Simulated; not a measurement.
C5H7AlO (SMILES [CH][C][Al-2]([CH3])[O][CH+][CH2+])

Input

```
crystal:
  periodic: [false, false, false]
  atoms:
    - {symbol: C, position_ang: [0.980280, -3.156317, -1.326316]}
    - {symbol: C, position_ang: [0.778376, -2.107153, -0.710253]}
    - {symbol: C, position_ang: [-1.345174, 0.217023, 0.595637]}
    - {symbol: C, position_ang: [3.913490, -0.666411, 0.705704]}
    - {symbol: C, position_ang: [3.121167, 0.400040, 0.931171]}
    - {symbol: Al, position_ang: [0.434431, -0.482293, 0.246921]}
    - {symbol: O, position_ang: [1.772396, 0.442830, 0.842370]}
    - {symbol: H, position_ang: [1.162040, -4.076798, -1.867656]}
    - {symbol: H, position_ang: [-1.940448, -0.500720, 1.199246]}
    - {symbol: H, position_ang: [-1.904222, 0.371133, -0.351542]}
    - {symbol: H, position_ang: [-1.312219, 1.181602, 1.140195]}
    - {symbol: H, position_ang: [5.001482, -0.563631, 0.821124]}
    - {symbol: H, position_ang: [3.506710, -1.643631, 0.401965]}
    - {symbol: H, position_ang: [3.554125, 1.372975, 1.234347]}
basis:
  gaussian:
    orbitals: def2-SVPD
output: {forces: true, orbitals: {seedname: orbitals}}
hamiltonian:
  xc: pbe0
```

Command:

```sh
dft run input.yaml --threads 2 --pin off --max-ram 5220MiB --events-out events.jsonl --progress --plain --runs-dir runs
```

Geometry: PBE-D3(BJ)/def2-SVP.

These are results of an electronic-structure code, isolated molecule in a Gaussian basis; Kohn-Sham density functional theory, functional PBE0, not measurements.

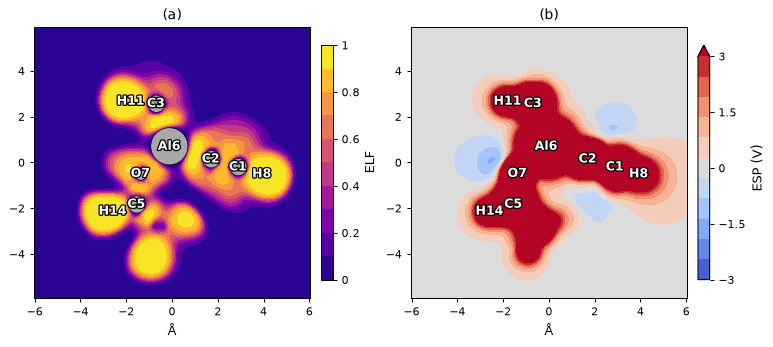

Figure 1. (a) electron localisation function; (b) molecular electrostatic potential on the plane of atoms C3, Al6 and O7. Grey discs cover the atomic cores in the ELF map.

Question: What does the map show?

Answer: The section cuts through C, Al, O and H sites.
C–C (1.23 Å): the ELF peaks at about 0.85 between the atoms (a multiple bond).
C–O (1.35 Å): the ELF peaks at about 0.90 between the atoms (a shared but strongly polarised pair).
Al–O (1.73 Å): the ELF peaks at about 0.85 in the valence shell of O, 0.6 Å from its nucleus, and is about 0.35 at the midpoint.
C–Al (1.92 Å): the ELF peaks at about 0.95 between the atoms, as expected for a polar covalent bond.
C–H (1.08 Å): the ELF climbs to about 1 towards the hydrogen, as it does in any bond to H (an ordinary covalent bond to hydrogen).
The ELF also peaks beside O7, away from the bonds: lone-pair regions.
In this plane, outside the dense part of the molecule, the potential is most negative (−1.4 V) near O7.

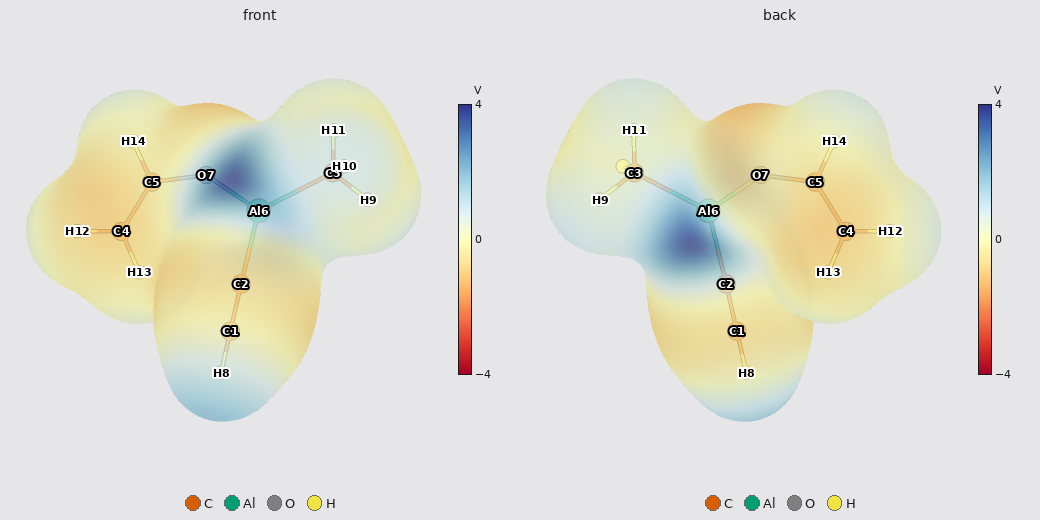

Figure 2. The molecular electrostatic potential painted on the density surface at 0.002 e/bohr³, seen from the front and from behind; red is negative and blue positive.

Question: Describe the electrostatic potential map.

Answer: The most negative region (about −1.1 V, or −25 kcal/mol for a unit charge) lies over O7, the most positive (about +3.4 V, or +78 kcal/mol for a unit charge) over Al6. O7 is a likely acceptor of a hydrogen bond.

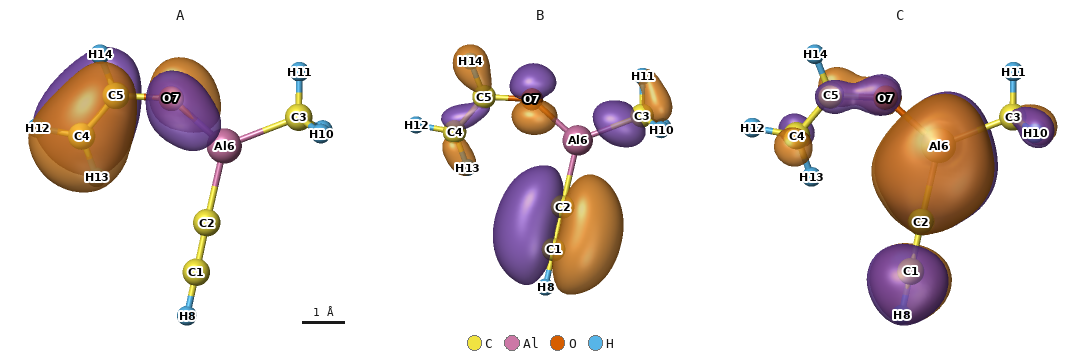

Figure 3. Three frontier orbitals at ±0.08 Å⁻³ᐟ² (orange and purple are the two phases), in no order.

Question: Which picture is the HOMO−1, the HOMO and the LUMO?

Answer: B is the HOMO−1 (−8.18 eV). By Hirshfeld shares it lies mainly on C1 (about 40 %) and C2 (about 35 %); π-bonding across C1–C2. A is the HOMO (−6.62 eV). By Hirshfeld shares it lies mainly on C4 (about 40 %), C5 (about 25 %) and O7 (about 20 %); π-bonding across C4–C5. C is the LUMO (−1.26 eV). It lies mainly on Al6 (about 45 %), C1 (about 20 %) and C2 (about 15 %).

Question: What is the HOMO–LUMO gap?

Answer: 5.36 eV between the orbital energies.

Timing: the run behind this (14 atoms in its input) needed 5.4 s (wall time) on 2 threads of Intel Xeon 6975P-C (Granite Rapids). The host was shared, and the program was a development build.
